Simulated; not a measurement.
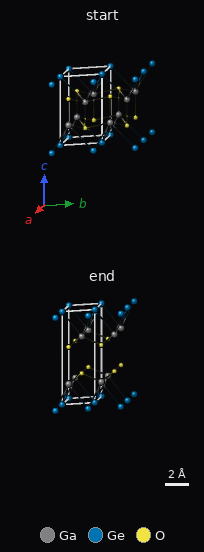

The structure of solid Ga2GeO2 (a generated structure, set up in P-3m1) (coarse preliminary run) before (top) and after (bottom) a relaxation, at one scale.

Style: ball-and-stick. Shown: the cell of the calculation, repeated 2 × 2 × 1 with one cell outlined, slightly off an axis.

Level of theory: DFT PBE, scalar-relativistic, plane waves, PAW.

The input:
```yaml
crystal:
  lattice:
    - [3.99191739, 0.0, 0.0]
    - [-1.99595869, 3.45710187, 0.0]
    - [0.0, 0.0, 6.32228582]
  atoms:
    - { symbol: Ga, position: [0.66666667, 0.33333333, 0.35734648] }
    - { symbol: Ga, position: [0.33333333, 0.66666667, 0.64265352] }
    - { symbol: Ge, position: [0.0, 0.0, 0.0] }
    - { symbol: O, position: [0.66666667, 0.33333333, 0.73818636] }
    - { symbol: O, position: [0.33333333, 0.66666667, 0.26181364] }
basis:
  ecutwfc: 420
kpoints:
  mp_grid: { grid: [6, 6, 4] }
hamiltonian:
  xc: pbe
scf:
  occupations: { method: gaussian, width: 0.1 }
  lower_state_search: "off"
output:
  forces: true
  stress: true
  eigenvalues: true
relax:
  adjacent_minimum: "off"
  f_tol: 0.04
  max_steps: 70
  cell: { stress_tol: 0.4 }
```

Launched with:
```bash
dft run input.yaml --threads 1 --pin off --max-ram 2560MiB --backend cpu --events-out ev --progress --plain --runs-dir out
```

> What changed between the two?

Over 23 accepted moves (27 points after the start) the energy falls by 781 meV per atom. Largest force component: 0.83 eV/Å at the start, 0.023 eV/Å at the end. The pressure goes from −6.18 to 0.06 GPa. The line search rejected the trial step at point 15 of the run, counted from 0. At 3 points the geometry stayed and the basis and grid were re-selected for the new cell (energy shift of 16.6 meV per atom at most each time). The largest moves relative to the cell, 0.84 Å, are those of Ga1 and Ga2. Ga1 goes along −c. By element the largest moves are Ga 0.84 Å, O 0.70 Å. Ge stays in place. Cell: a = b 3.992 → 3.129 Å (−21.6 %), c 6.322 → 8.562 Å (+35.4 %). Volume −16.8 %. Among the contacts that change: Ga1–O4 2.408 → 3.398 Å, Ga1–O5 2.383 → 1.946 Å, Ga1–Ge3 3.227 → 2.862 Å. The space group stays P-3m1 (No. 164). Cost: 5 min on 1 thread of Intel(R) Xeon(R) Processor @ 2.50GHz (Skylake/Cascade Lake), with other jobs on the host, peak memory 0.43 GiB.
